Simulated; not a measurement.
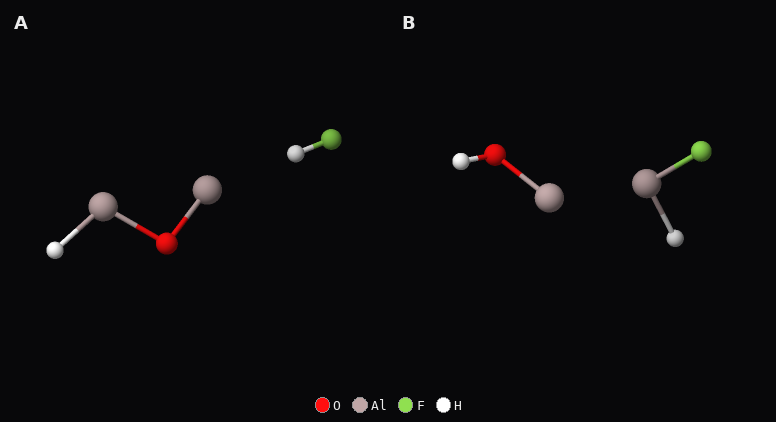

2 stationary structures of one formula. Charge −1, singlet. Geometries: PBE0-D4/def2-TZVPD. Electronic energies: RHF-CCSD(T) (frozen core)/def2-TZVPPD, without zero-point energy. No frequency run is at hand to confirm each as a minimum.

Question: Rank them by energy, lowest first.

Answer: B is lowest (C1); A lies 92.6 kJ/mol above it (Cs).

Give E(B) − E(A) in kJ/mol at these levels too: PBE0-D4/def2-TZVPD; RHF-CCSD(T) (frozen core)/def2-TZVPPD; r2SCAN-D4/def2-TZVPPD; ωB97M-V/def2-TZVPPD; B3LYP-D4/def2-TZVPPD; PBE-D4/def2-TZVPPD; PBE0-D4/def2-TZVPPD.

```csv
level,E(B) − E(A) (kJ/mol)
PBE0-D4/def2-TZVPD,−90.1
RHF-CCSD(T) (frozen core)/def2-TZVPPD,−92.6
r2SCAN-D4/def2-TZVPPD,−91.4
ωB97M-V/def2-TZVPPD,−82.5
B3LYP-D4/def2-TZVPPD,−93.5
PBE-D4/def2-TZVPPD,−83.4
PBE0-D4/def2-TZVPPD,−89.8
```

Time and hardware: 14 timed runs behind this (inputs of 6 atoms) took 2.5 to 77 s of wall time each (median 5.5 s), on 2 threads of Arm Neoverse V2. The hosts were shared, so the times are rough. The program was a development build.
